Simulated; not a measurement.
**HBr (SMILES Br): methods side by side**

The species is HBr (2 atoms), meant as a singlet with charge 0. SMILES: `Br`. The shape was relaxed beforehand at PBE0/def2-SVP.

```xyz
2

Br   -0.6038    0.2182   -0.3053
H     0.6038   -0.2182    0.3053
```

Each level gives the atomisation enthalpy at 298 K (kJ/mol). The values are calculated. The thermal term (zero-point and 298 K enthalpy, harmonic and unscaled) is that of PBE0-D4/def2-TZVP; the spin-orbit lowering of the free atoms at 298 K, 14.7 kJ/mol by their spectra, is taken off.

Measured value to compare with: Active Thermochemical Tables gives the atomisation enthalpy at 298 K of the gas as 366 kJ/mol.

```tsv
level	kind	program	value (kJ/mol)	computed − measured	CPU time (all runs)
HF/def2-TZVPP	Hartree–Fock	unnamed code	245	-121	0.48 s
SVWN5/def2-TZVPP	LDA	unnamed code	419	+53	1.1 s
PBE/def2-TZVPP	GGA	unnamed code	362	-4	1.4 s
r2SCAN/def2-TZVPP	meta-GGA	unnamed code	364	-2	6.1 s
PBE0-D4/def2-TZVPP	global hybrid	unnamed code	357	-9	1.2 s
CAM-B3LYP/def2-TZVPP	range-separated hybrid	unnamed code	357	-9	1.4 s
wB97M-V/def2-TZVPP	range-separated hybrid	unnamed code	359	-7	4.5 s
B2PLYP/def2-TZVPP	double hybrid	unnamed code	357	-9	1.7 s
RPA@PBE/def2-TZVPP	RPA	unnamed code	334	-32	2 s
```

Nearest: r2SCAN/def2-TZVPP (-2 kJ/mol); farthest: HF/def2-TZVPP (-121 kJ/mol). Computed less measured by kind, in kJ/mol (of the ab initio rows, those in def2-TZVPP): Hartree–Fock -121; LDA +53; GGA -4; meta-GGA -2; global hybrid -9; range-separated hybrid -9 to -7; double hybrid -9; RPA -32. All-electron rows without a relativistic Hamiltonian named are non-relativistic. Times are those of the runs behind each value, whatever else they computed, on shared processors: orders of magnitude only.

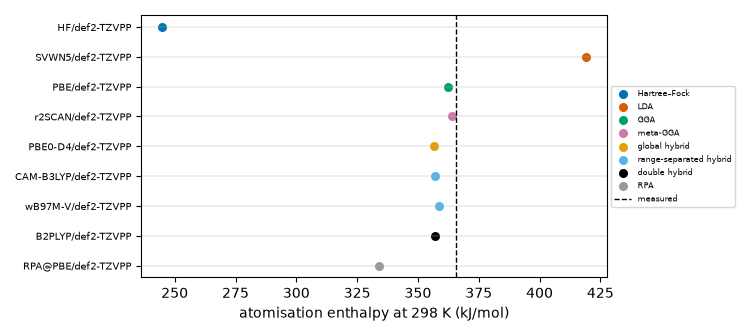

The values of the table, level by level.

Hardware used for the timed runs behind this: one thread of Arm Neoverse V2. The hosts were shared, and the program was a development build.
